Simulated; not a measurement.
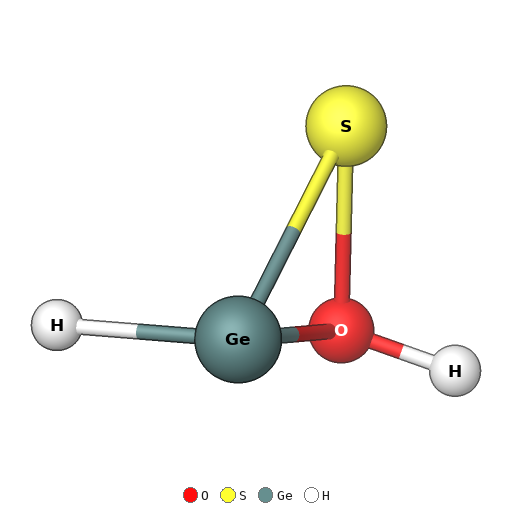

A ball-and-stick model of a molecule.

Question: Which formula does it have?

Answer: GeH₂OS, 5 atoms: 1 germanium, 2 hydrogen, 1 oxygen and 1 sulfur.

Question: How many sets of symmetry-equivalent atoms are there?

Answer: 5: 1 O, 1 S, 1 Ge, 1 H, 1 H.

Question: Count the bonded pairs by element.

Answer: 1 O–S, 1 Ge–S, 1 O–H, 1 Ge–H, 1 Ge–O. Sticks follow a distance rule.

Question: What is the point group of this geometry?

Answer: C1.

More results for the same structure follow; atom numbers are the same in all pictures, views and colours differ. Computed geometry: PBE0-D4/def2-TZVP optimisation. No frequency run is at hand to confirm it as a minimum.

### Geometry

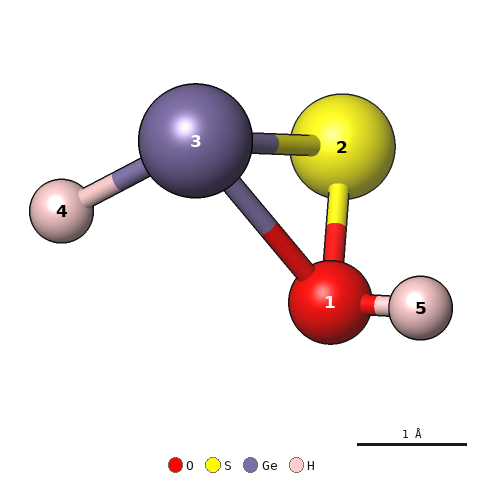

The atoms are numbered. No frequency run is at hand to confirm it as a minimum.

Give the bond lengths.

| bond | length (Å) |
| --- | --- |
| O1–S2 | 1.758 |
| O1–Ge3 | 2.129 |
| O1–H5 | 0.966 |
| S2–Ge3 | 2.320 |
| Ge3–H4 | 1.594 |

### Dipole moment

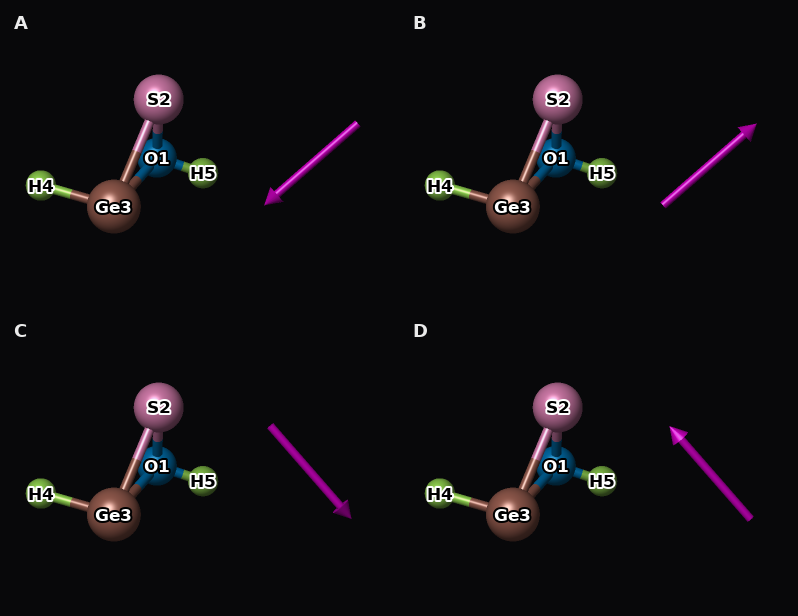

The same molecule four times, each with an arrow. No frequency run is at hand to confirm it as a minimum. Method: RKS PBE0-D4/def2-TZVP.

Question: Which arrow points along the dipole moment, from the negative to the positive end?

Answer: C. The dipole moment is 1.69 D; it points from the side of H4 to the side of H5 (the outermost atoms at the two ends).

### Electronic properties

No frequency run is at hand to confirm it as a minimum. Level of theory: RKS PBE0-D4/def2-TZVPP.

Question: Give the HOMO energy (Kohn–Sham orbital) at this level.

Answer: −6.39 eV.

Question: Give the HOMO–LUMO gap at this level.

Answer: 4.42 eV.

### Charges

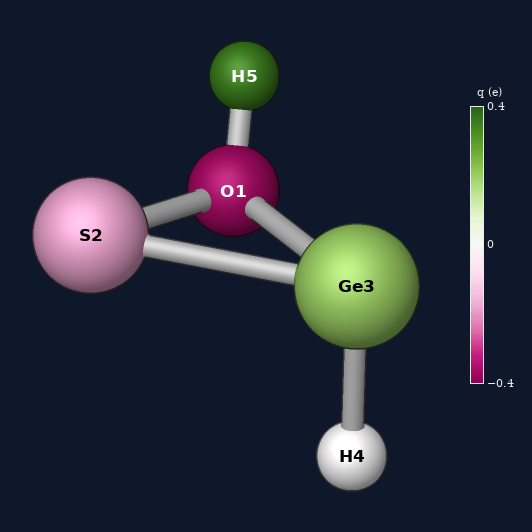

Atoms are coloured by their Mulliken charges. No frequency run is at hand to confirm it as a minimum. Method: RKS PBE0-D4/def2-TZVP.

Give the Mulliken charges atom by atom.

```
atom  value (e)
  O1      −0.37
  S2      −0.18
 Ge3       0.20
  H4       0.00
  H5       0.36
```

Mulliken values depend strongly on the basis set and can even reverse the polarity of a bond.

Wall times with 5 atoms in the input: PBE0-D4/def2-TZVPP, 2.3 s; PBE0-D4/def2-TZVP, 20 s. They ran on 2 threads of Arm Neoverse V1. Launch command: `dft run in.yaml --threads 2 --pin off --events-out ev --progress --plain --max-ram 4352MiB`. This isn't a like-for-like benchmark. The hosts were shared with other jobs. The program was a development build.
